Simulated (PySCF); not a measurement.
# C₂H₅BBrP: core binding energies at several levels of theory, part 2 of 3

PySCF 2.14.0. Atoms count from 0. The steps go on from the part before.

### 5 X-ray photoelectron lines: PBE0, X2C

Job settings and geometry (Å):

```
{"job": {"kind": "xps", "xc": "PBE0"}, "charge": 0, "multiplicity": 1}
C      1.898279     1.522853     0.766622
C      1.176375     0.544346     0.831644
B      0.219419    -0.673529     0.879822
P     -1.259466    -0.227886    -0.341828
Br     0.922891    -2.368835     0.021650
H      2.552388     2.374616     0.725840
H     -0.310299    -0.902153     1.949052
H     -0.863384    -0.003368    -1.678743
H     -2.254466    -1.221405    -0.483919
H     -2.032370     0.928866    -0.066748
```

Method: delta-SCF UKS PBE0, pcX-2 on the ionised atom, pcseg-1 elsewhere, spin-free X2C.

What it wrote:

```text
ground state, core basis on atom 0 (C), 143 functions
  cycle   1  E = -3044.18948319  |g| = 3.89e-01
  cycle   2  E = -3044.19151620  |g| = 3.95e-01
  cycle   3  E = -3044.23793130  |g| = 1.07e-01
  cycle   4  E = -3044.24022907  |g| = 4.76e-02
  cycle   5  E = -3044.24079261  |g| = 8.44e-03
  cycle   6  E = -3044.24081889  |g| = 1.60e-03
  cycle   7  E = -3044.24081600  |g| = 3.76e-04
  E(ground) = -3044.24335751 Eh
hole in C 1s of atom 0
  cycle   1  E = -3033.02827168  |g| = 1.51e+00
  cycle   2  E = -3030.86386843  |g| = 2.33e+00
  cycle   3  E = -3033.42314898  |g| = 5.07e-01
  cycle   4  E = -3033.51854182  |g| = 4.13e-01
  cycle   5  E = -3033.58907056  |g| = 1.77e-01
  cycle   6  E = -3033.60375071  |g| = 1.98e-02
  cycle   7  E = -3033.60408849  |g| = 7.22e-03
  cycle   8  E = -3033.60419537  |g| = 4.13e-03
  cycle   9  E = -3033.60425604  |g| = 2.43e-03
  cycle  10  E = -3033.60427791  |g| = 8.73e-04
  cycle  11  E = -3033.60427880  |g| = 2.71e-04
  E(ion) = -3033.60687380 Eh   <S^2> = 0.7960   hole on atom = 1.000   binding energy = 289.433 eV
ground state, core basis on atom 1 (C), 143 functions
  cycle   1  E = -3044.24125500  |g| = 6.07e-02
  cycle   2  E = -3044.24085500  |g| = 4.46e-02
  cycle   3  E = -3044.24079841  |g| = 4.67e-02
  cycle   4  E = -3044.24135996  |g| = 1.64e-03
  cycle   5  E = -3044.24136049  |g| = 1.48e-04
  E(ground) = -3044.24391331 Eh
hole in C 1s of atom 1
  cycle   1  E = -3033.03503556  |g| = 1.52e+00
  cycle   2  E = -3032.18008136  |g| = 1.89e+00
  cycle   3  E = -3033.41001869  |g| = 6.46e-01
  cycle   4  E = -3033.55624169  |g| = 2.80e-01
  cycle   5  E = -3033.59761011  |g| = 5.15e-02
  cycle   6  E = -3033.59948035  |g| = 1.23e-02
  cycle   7  E = -3033.59971687  |g| = 7.01e-03
  cycle   8  E = -3033.59987626  |g| = 5.07e-03
  cycle   9  E = -3033.59998230  |g| = 2.40e-03
  cycle  10  E = -3033.59999874  |g| = 6.00e-04
  cycle  11  E = -3033.59999816  |g| = 1.55e-04
  E(ion) = -3033.60257105 Eh   <S^2> = 0.8114   hole on atom = 1.000   binding energy = 289.566 eV
ground state, core basis on atom 2 (B), 143 functions
  cycle   1  E = -3044.23260769  |g| = 4.70e-02
  cycle   2  E = -3044.23259073  |g| = 1.81e-02
  cycle   3  E = -3044.23262347  |g| = 1.51e-02
  cycle   4  E = -3044.23268157  |g| = 4.11e-03
  cycle   5  E = -3044.23268572  |g| = 3.69e-04
  E(ground) = -3044.23552938 Eh
hole in B 1s of atom 2
  cycle   1  E = -3036.61102883  |g| = 1.19e+00
  cycle   2  E = -3035.81088625  |g| = 1.62e+00
  cycle   3  E = -3036.94129700  |g| = 4.49e-01
  cycle   4  E = -3036.99614331  |g| = 3.22e-01
  cycle   5  E = -3037.04789708  |g| = 5.93e-02
  cycle   6  E = -3037.04981588  |g| = 9.56e-03
  cycle   7  E = -3037.04988069  |g| = 2.69e-03
  cycle   8  E = -3037.04988777  |g| = 1.34e-03
  cycle   9  E = -3037.04989287  |g| = 6.20e-04
  cycle  10  E = -3037.04989442  |g| = 3.05e-04
  E(ion) = -3037.05280037 Eh   <S^2> = 0.7688   hole on atom = 1.000   binding energy = 195.452 eV
ground state, core basis on atom 3 (P), 154 functions
  cycle   1  E = -3044.33318129  |g| = 2.42e-01
  cycle   2  E = -3044.33325258  |g| = 2.68e-02
  cycle   3  E = -3044.33324659  |g| = 1.93e-02
  cycle   4  E = -3044.33329603  |g| = 1.00e-02
  cycle   5  E = -3044.33332187  |g| = 1.50e-03
  cycle   6  E = -3044.33332262  |g| = 1.65e-04
  E(ground) = -3044.33606092 Eh
hole in P 1s of atom 3
  cycle   1  E = -2964.19253117  |g| = 4.76e+00
  cycle   2  E = -2961.64296434  |g| = 2.83e+00
  cycle   3  E = -2956.03969288  |g| = 2.79e+00
  cycle   4  E = -2965.07550410  |g| = 5.83e-01
  cycle   5  E = -2965.10820534  |g| = 5.69e-01
  cycle   6  E = -2965.32373492  |g| = 1.09e-01
  cycle   7  E = -2965.32562251  |g| = 9.66e-02
  cycle   8  E = -2965.33018881  |g| = 2.77e-02
  cycle   9  E = -2965.33060044  |g| = 5.75e-03
  cycle  10  E = -2965.33061990  |g| = 2.31e-03
  cycle  11  E = -2965.33062384  |g| = 4.02e-04
  E(ion) = -2965.33330041 Eh   <S^2> = 0.7519   hole on atom = 1.000   binding energy = 2149.775 eV
hole in P 2p of atom 3
  cycle   1  E = -3038.86665959  |g| = 1.37e+00
  cycle   2  E = -3037.83600558  |g| = 1.69e+00
  cycle   3  E = -3039.09077127  |g| = 4.69e-01
  cycle   4  E = -3039.21942502  |g| = 2.19e-01
  cycle   5  E = -3039.22687275  |g| = 1.83e-01
  cycle   6  E = -3039.24478427  |g| = 2.24e-02
  cycle   7  E = -3039.24505586  |g| = 6.64e-03
  cycle   8  E = -3039.24508384  |g| = 1.36e-03
  cycle   9  E = -3039.24508570  |g| = 5.02e-04
  cycle  10  E = -3039.24508740  |g| = 2.03e-04
  E(ion) = -3039.24778066 Eh   <S^2> = 0.7528   hole on atom = 1.002   binding energy = 138.459 eV
  2p3/2 = 138.217 eV   2p1/2 = 139.098 eV
```

It took 40 s on 1 thread of Arm Neoverse V2, shared host; peak memory 0.65 GiB.

The holes in one table. −ε is the ground-state orbital energy:

| hole | stands for | environment | ΔSCF (eV; 2p as the shell's mean) | −ε (eV) | ⟨S²⟩ |
| --- | --- | --- | --- | --- | --- |
| C1s on C0 | C0 | terminal alkyne carbon | 289.43 | 278.1 | 0.796 |
| C1s on C1 | C1 | alkyne carbon | 289.57 | 277.9 | 0.811 |
| B1s on B2 | B2 | boron bonded to C, Br, P, H | 195.45 | 185.3 | 0.769 |
| P1s on P3 | P3 | phosphorus bonded to B, 3 H | 2149.77 | 2108.6 | 0.752 |
| P2p on P3 | P3 | phosphorus bonded to B, 3 H | 138.51 | 131.1 | 0.753 |

With the spin-orbit splitting: P3 2p3/2 138.22, 2p1/2 139.10 eV. The table gives each 2p level as the mean over the whole 2p shell (two parts 2p3/2, one part 2p1/2), which differs a little from the single hole in the log.

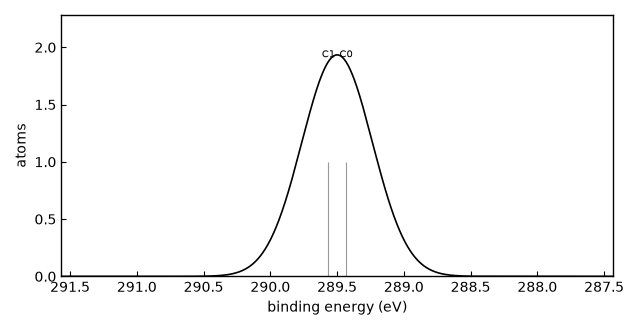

The C1s photoelectron lines, weighted by the number of atoms. Lines are broadened to a width of 0.60 eV (Gaussian).

### 6 Core holes by ΔSCF: PBE, X2C

Same as in step 5 but for these lines:

```diff
@@ -1,2 +1,2 @@
-{"job": {"kind": "xps", "xc": "PBE0"}, "charge": 0, "multiplicity": 1}
+{"job": {"kind": "xps", "xc": "PBE"}, "charge": 0, "multiplicity": 1}
 C      1.898279     1.522853     0.766622
```

With the program's defaults for keys left out, this is: delta-SCF UKS PBE, pcX-2 on the ionised atom, pcseg-1 elsewhere, spin-free X2C.

What it wrote:

```text
ground state, core basis on atom 0 (C), 143 functions
  cycle   1  E = -3044.04280322  |g| = 4.78e-01
  cycle   2  E = -3043.92794382  |g| = 7.53e-01
  cycle   3  E = -3044.10692802  |g| = 2.16e-01
  cycle   4  E = -3044.11637281  |g| = 9.65e-02
  cycle   5  E = -3044.11873493  |g| = 2.41e-02
  cycle   6  E = -3044.11892756  |g| = 4.34e-03
  cycle   7  E = -3044.11893231  |g| = 1.25e-03
  cycle   8  E = -3044.11893440  |g| = 3.16e-04
  E(ground) = -3044.12248102 Eh
hole in C 1s of atom 0
  cycle   1  E = -3032.92104235  |g| = 1.52e+00
  cycle   2  E = -3027.67909484  |g| = 2.78e+00
  cycle   3  E = -3032.79454357  |g| = 1.01e+00
  cycle   4  E = -3033.17351923  |g| = 8.22e-01
  cycle   5  E = -3033.42491832  |g| = 3.79e-01
  cycle   6  E = -3033.49517540  |g| = 7.07e-02
  cycle   7  E = -3033.49812770  |g| = 2.57e-02
  cycle   8  E = -3033.49856243  |g| = 1.28e-02
  cycle   9  E = -3033.49867537  |g| = 4.08e-03
  cycle  10  E = -3033.49868719  |g| = 1.16e-03
  cycle  11  E = -3033.49868892  |g| = 6.26e-04
  cycle  12  E = -3033.49869076  |g| = 1.87e-04
  E(ion) = -3033.50231120 Eh   <S^2> = 0.7784   hole on atom = 1.000   binding energy = 288.990 eV
ground state, core basis on atom 1 (C), 143 functions
  cycle   1  E = -3044.11913871  |g| = 7.58e-02
  cycle   2  E = -3044.11755258  |g| = 8.24e-02
  cycle   3  E = -3044.11721890  |g| = 8.93e-02
  cycle   4  E = -3044.11928753  |g| = 8.26e-03
  cycle   5  E = -3044.11930970  |g| = 5.31e-04
  cycle   6  E = -3044.11930885  |g| = 2.03e-04
  E(ground) = -3044.12287321 Eh
hole in C 1s of atom 1
  cycle   1  E = -3032.92725115  |g| = 1.53e+00
  cycle   2  E = -3026.81446247  |g| = 2.88e+00
  cycle   3  E = -3032.37242673  |g| = 1.18e+00
  cycle   4  E = -3033.29098737  |g| = 6.64e-01
  cycle   5  E = -3033.37217697  |g| = 4.88e-01
  cycle   6  E = -3033.48551779  |g| = 1.05e-01
  cycle   7  E = -3033.49328855  |g| = 2.92e-02
  cycle   8  E = -3033.49379831  |g| = 1.38e-02
  cycle   9  E = -3033.49392803  |g| = 3.85e-03
  cycle  10  E = -3033.49394398  |g| = 1.51e-03
  cycle  11  E = -3033.49394633  |g| = 7.74e-04
  cycle  12  E = -3033.49394903  |g| = 3.57e-04
  E(ion) = -3033.49754477 Eh   <S^2> = 0.7840   hole on atom = 1.000   binding energy = 289.130 eV
ground state, core basis on atom 2 (B), 143 functions
  cycle   1  E = -3044.11028273  |g| = 5.76e-02
  cycle   2  E = -3044.11013707  |g| = 2.85e-02
  cycle   3  E = -3044.11007652  |g| = 3.20e-02
  cycle   4  E = -3044.11034021  |g| = 1.24e-02
  cycle   5  E = -3044.11038227  |g| = 1.12e-03
  cycle   6  E = -3044.11038127  |g| = 2.50e-04
  E(ground) = -3044.11431896 Eh
hole in B 1s of atom 2
  cycle   1  E = -3036.50176621  |g| = 1.20e+00
  cycle   2  E = -3034.80557776  |g| = 2.12e+00
  cycle   3  E = -3036.71141397  |g| = 6.53e-01
  cycle   4  E = -3036.75294701  |g| = 5.84e-01
  cycle   5  E = -3036.93283628  |g| = 1.35e-01
  cycle   6  E = -3036.94278018  |g| = 3.16e-02
  cycle   7  E = -3036.94346110  |g| = 1.06e-02
  cycle   8  E = -3036.94353389  |g| = 2.86e-03
  cycle   9  E = -3036.94354080  |g| = 9.83e-04
  cycle  10  E = -3036.94353903  |g| = 2.50e-04
  E(ion) = -3036.94756632 Eh   <S^2> = 0.7651   hole on atom = 1.000   binding energy = 195.017 eV
ground state, core basis on atom 3 (P), 154 functions
  cycle   1  E = -3044.21207924  |g| = 3.10e-01
  cycle   2  E = -3044.21210811  |g| = 4.47e-02
  cycle   3  E = -3044.21193451  |g| = 4.19e-02
  cycle   4  E = -3044.21211592  |g| = 2.71e-02
  cycle   5  E = -3044.21230301  |g| = 5.92e-03
  cycle   6  E = -3044.21231435  |g| = 6.11e-04
  cycle   7  E = -3044.21231493  |g| = 1.99e-04
  E(ground) = -3044.21612330 Eh
hole in P 1s of atom 3
  cycle   1  E = -2964.11306286  |g| = 4.79e+00
  cycle   2  E = -2955.65686050  |g| = 4.01e+00
  cycle   3  E = -2942.40501409  |g| = 3.47e+00
  cycle   4  E = -2955.78155156  |g| = 2.27e+00
  cycle   5  E = -2958.00547619  |g| = 2.51e+00
  cycle   6  E = -2963.80528758  |g| = 1.38e+00
  cycle   7  E = -2964.91516348  |g| = 7.12e-01
  cycle   8  E = -2964.64978970  |g| = 9.97e-01
  cycle   9  E = -2965.19600522  |g| = 2.74e-01
  cycle  10  E = -2965.23408001  |g| = 1.97e-01
  cycle  11  E = -2965.25638709  |g| = 8.38e-02
  cycle  12  E = -2965.26103192  |g| = 2.35e-02
  cycle  13  E = -2965.26143244  |g| = 9.06e-03
  cycle  14  E = -2965.26148794  |g| = 1.65e-03
  cycle  15  E = -2965.26148930  |g| = 5.32e-04
  cycle  16  E = -2965.26148909  |g| = 1.41e-04
  E(ion) = -2965.26522590 Eh   <S^2> = 0.7514   hole on atom = 1.000   binding energy = 2148.363 eV
hole in P 2p of atom 3
  cycle   1  E = -3038.76060529  |g| = 1.38e+00
  cycle   2  E = -3030.97107239  |g| = 3.28e+00
  cycle   3  E = -3038.69000670  |g| = 7.86e-01
  cycle   4  E = -3039.08525641  |g| = 3.25e-01
  cycle   5  E = -3039.02897658  |g| = 4.51e-01
  cycle   6  E = -3039.14035657  |g| = 7.02e-02
  cycle   7  E = -3039.14309330  |g| = 2.32e-02
  cycle   8  E = -3039.14341177  |g| = 7.15e-03
  cycle   9  E = -3039.14344227  |g| = 2.09e-03
  cycle  10  E = -3039.14344389  |g| = 5.90e-04
  cycle  11  E = -3039.14344773  |g| = 1.85e-04
  E(ion) = -3039.14720313 Eh   <S^2> = 0.7517   hole on atom = 1.002   binding energy = 137.932 eV
  2p3/2 = 137.694 eV   2p1/2 = 138.585 eV
```

Wall time 18 s (1 thread of Arm Neoverse V2, shared host); peak memory 0.53 GiB.

The holes in one table. −ε is the ground-state orbital energy:

| hole | stands for | environment | ΔSCF (eV; 2p as the shell's mean) | −ε (eV) | ⟨S²⟩ |
| --- | --- | --- | --- | --- | --- |
| C1s on C0 | C0 | terminal alkyne carbon | 288.99 | 268.8 | 0.778 |
| C1s on C1 | C1 | alkyne carbon | 289.13 | 268.7 | 0.784 |
| B1s on B2 | B2 | boron bonded to C, Br, P, H | 195.02 | 177.7 | 0.765 |
| P1s on P3 | P3 | phosphorus bonded to B, 3 H | 2148.36 | 2083.5 | 0.751 |
| P2p on P3 | P3 | phosphorus bonded to B, 3 H | 137.99 | 124.9 | 0.752 |

With the spin-orbit splitting: P3 2p3/2 137.69, 2p1/2 138.58 eV. The table gives each 2p level as the mean over the whole 2p shell (two parts 2p3/2, one part 2p1/2), which differs a little from the single hole in the log.

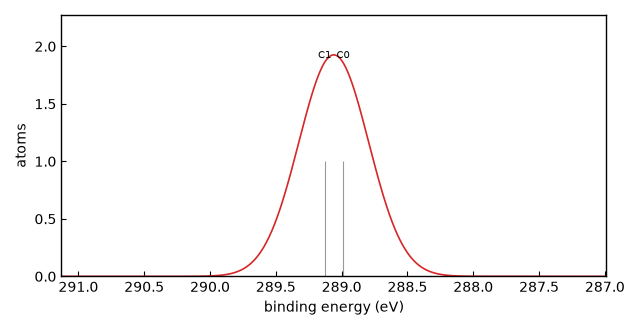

The C1s photoelectron lines, weighted by the number of atoms. Lines are broadened to a width of 0.60 eV (Gaussian).

### 7 Core-electron binding energies: HF, X2C

Same as in step 6 but for these lines:

```diff
@@ -1,2 +1,2 @@
-{"job": {"kind": "xps", "xc": "PBE"}, "charge": 0, "multiplicity": 1}
+{"job": {"kind": "xps", "xc": "HF"}, "charge": 0, "multiplicity": 1}
 C      1.898279     1.522853     0.766622
```

With the program's defaults for keys left out, this is: delta-SCF UKS HF, pcX-2 on the ionised atom, pcseg-1 elsewhere, spin-free X2C.

What it wrote:

```text
ground state, core basis on atom 0 (C), 143 functions
  cycle   1  E = -3041.58296690  |g| = 4.39e-01
  cycle   2  E = -3041.66072189  |g| = 1.51e-01
  cycle   3  E = -3041.66885498  |g| = 5.03e-02
  cycle   4  E = -3041.66998391  |g| = 1.56e-02
  cycle   5  E = -3041.67006032  |g| = 5.89e-03
  cycle   6  E = -3041.67007344  |g| = 1.36e-03
  cycle   7  E = -3041.67007524  |g| = 6.51e-04
  cycle   8  E = -3041.67007580  |g| = 3.11e-04
  E(ground) = -3041.67007580 Eh
hole in C 1s of atom 0
  cycle   1  E = -3030.44171142  |g| = 1.49e+00
  cycle   2  E = -3030.69619077  |g| = 9.55e-01
  cycle   3  E = -3030.99768466  |g| = 1.99e-01
  cycle   4  E = -3031.01502538  |g| = 5.81e-02
  cycle   5  E = -3031.01752415  |g| = 2.65e-02
  cycle   6  E = -3031.01956670  |g| = 2.32e-02
  cycle   7  E = -3031.02232195  |g| = 1.98e-02
  cycle   8  E = -3031.02656487  |g| = 1.26e-02
  cycle   9  E = -3031.02695043  |g| = 2.31e-03
  cycle  10  E = -3031.02696593  |g| = 7.92e-04
  cycle  11  E = -3031.02696681  |g| = 3.85e-04
  E(ion) = -3031.02696681 Eh   <S^2> = 1.1258   hole on atom = 1.000   binding energy = 289.614 eV
ground state, core basis on atom 1 (C), 143 functions
  cycle   1  E = -3041.67072493  |g| = 2.57e-02
  cycle   2  E = -3041.67078175  |g| = 7.73e-03
  cycle   3  E = -3041.67079171  |g| = 5.43e-03
  cycle   4  E = -3041.67079874  |g| = 4.05e-04
  E(ground) = -3041.67079874 Eh
hole in C 1s of atom 1
  cycle   1  E = -3030.45333948  |g| = 1.49e+00
  cycle   2  E = -3030.64931541  |g| = 1.00e+00
  cycle   3  E = -3030.98975240  |g| = 2.40e-01
  cycle   4  E = -3031.01455729  |g| = 5.40e-02
  cycle   5  E = -3031.01700154  |g| = 2.79e-02
  cycle   6  E = -3031.01914472  |g| = 2.64e-02
  cycle   7  E = -3031.02224076  |g| = 2.50e-02
  cycle   8  E = -3031.03044890  |g| = 1.69e-02
  cycle   9  E = -3031.03172406  |g| = 3.25e-03
  cycle  10  E = -3031.03169469  |g| = 3.05e-03
  cycle  11  E = -3031.03171210  |g| = 2.69e-03
  cycle  12  E = -3031.03173401  |g| = 1.68e-03
  cycle  13  E = -3031.03175030  |g| = 8.69e-04
  cycle  14  E = -3031.03174287  |g| = 7.60e-04
  cycle  15  E = -3031.03173647  |g| = 5.83e-04
  cycle  16  E = -3031.03173670  |g| = 4.86e-04
  E(ion) = -3031.03173670 Eh   <S^2> = 1.2885   hole on atom = 1.000   binding energy = 289.504 eV
ground state, core basis on atom 2 (B), 143 functions
  cycle   1  E = -3041.66233644  |g| = 2.70e-02
  cycle   2  E = -3041.66245213  |g| = 5.06e-03
  cycle   3  E = -3041.66246025  |g| = 2.18e-03
  cycle   4  E = -3041.66246166  |g| = 4.01e-04
  E(ground) = -3041.66246166 Eh
hole in B 1s of atom 2
  cycle   1  E = -3034.02991336  |g| = 1.17e+00
  cycle   2  E = -3034.23904376  |g| = 6.87e-01
  cycle   3  E = -3034.44656541  |g| = 1.78e-01
  cycle   4  E = -3034.46239633  |g| = 5.30e-02
  cycle   5  E = -3034.46408214  |g| = 1.75e-02
  cycle   6  E = -3034.46458845  |g| = 1.15e-02
  cycle   7  E = -3034.46510022  |g| = 7.15e-03
  cycle   8  E = -3034.46540025  |g| = 4.32e-03
  cycle   9  E = -3034.46549981  |g| = 3.69e-03
  cycle  10  E = -3034.46557741  |g| = 3.38e-03
  cycle  11  E = -3034.46568971  |g| = 3.03e-03
  cycle  12  E = -3034.46586206  |g| = 2.39e-03
  cycle  13  E = -3034.46600643  |g| = 1.40e-03
  cycle  14  E = -3034.46604295  |g| = 5.92e-04
  cycle  15  E = -3034.46604558  |g| = 3.45e-04
  E(ion) = -3034.46604558 Eh   <S^2> = 0.8954   hole on atom = 1.000   binding energy = 195.824 eV
ground state, core basis on atom 3 (P), 154 functions
  cycle   1  E = -3041.76394551  |g| = 8.42e-02
  cycle   2  E = -3041.76413835  |g| = 7.62e-03
  cycle   3  E = -3041.76414936  |g| = 2.49e-03
  cycle   4  E = -3041.76415112  |g| = 1.25e-03
  cycle   5  E = -3041.76415167  |g| = 4.14e-04
  E(ground) = -3041.76415167 Eh
hole in P 1s of atom 3
  cycle   1  E = -2961.51628927  |g| = 4.68e+00
  cycle   2  E = -2962.48840474  |g| = 1.08e+00
  cycle   3  E = -2962.61889970  |g| = 1.30e-01
  cycle   4  E = -2962.62458350  |g| = 4.83e-02
  cycle   5  E = -2962.62577925  |g| = 1.25e-02
  cycle   6  E = -2962.62589372  |g| = 4.59e-03
  cycle   7  E = -2962.62592869  |g| = 2.24e-03
  cycle   8  E = -2962.62594124  |g| = 1.22e-03
  cycle   9  E = -2962.62594601  |g| = 5.24e-04
  cycle  10  E = -2962.62594694  |g| = 2.11e-04
  E(ion) = -2962.62594694 Eh   <S^2> = 0.7551   hole on atom = 1.000   binding energy = 2153.460 eV
hole in P 2p of atom 3
  cycle   1  E = -3036.30066912  |g| = 1.35e+00
  cycle   2  E = -3036.61342237  |g| = 4.84e-01
  cycle   3  E = -3036.66631941  |g| = 5.45e-02
  cycle   4  E = -3036.66764963  |g| = 3.19e-02
  cycle   5  E = -3036.66822656  |g| = 8.52e-03
  cycle   6  E = -3036.66831036  |g| = 4.29e-03
  cycle   7  E = -3036.66834818  |g| = 2.01e-03
  cycle   8  E = -3036.66835902  |g| = 1.07e-03
  cycle   9  E = -3036.66836288  |g| = 4.81e-04
  E(ion) = -3036.66836288 Eh   <S^2> = 0.7597   hole on atom = 1.002   binding energy = 138.663 eV
  2p3/2 = 138.397 eV   2p1/2 = 139.250 eV
```

Run time: 29 s. Hardware: 1 thread of Arm Neoverse V2, shared host; peak memory 0.56 GiB.

The holes in one table. −ε is the ground-state orbital energy:

| hole | stands for | environment | ΔSCF (eV; 2p as the shell's mean) | −ε (eV) | ⟨S²⟩ |
| --- | --- | --- | --- | --- | --- |
| C1s on C0 | C0 | terminal alkyne carbon | 289.61 (doubtful) | 305.5 | 1.126 |
| C1s on C1 | C1 | alkyne carbon | 289.50 (doubtful) | 305.2 | 1.289 |
| B1s on B2 | B2 | boron bonded to C, Br, P, H | 195.82 (doubtful) | 207.7 | 0.895 |
| P1s on P3 | P3 | phosphorus bonded to B, 3 H | 2153.46 | 2183.6 | 0.755 |
| P2p on P3 | P3 | phosphorus bonded to B, 3 H | 138.68 | 148.7 | 0.760 |

Doubtful: the ion did not converge, its hole moved, or its ⟨S²⟩ is well above 0.75.

With the spin-orbit splitting: P3 2p3/2 138.40, 2p1/2 139.25 eV. The table gives each 2p level as the mean over the whole 2p shell (two parts 2p3/2, one part 2p1/2), which differs a little from the single hole in the log.

[end of part 2 of 3]
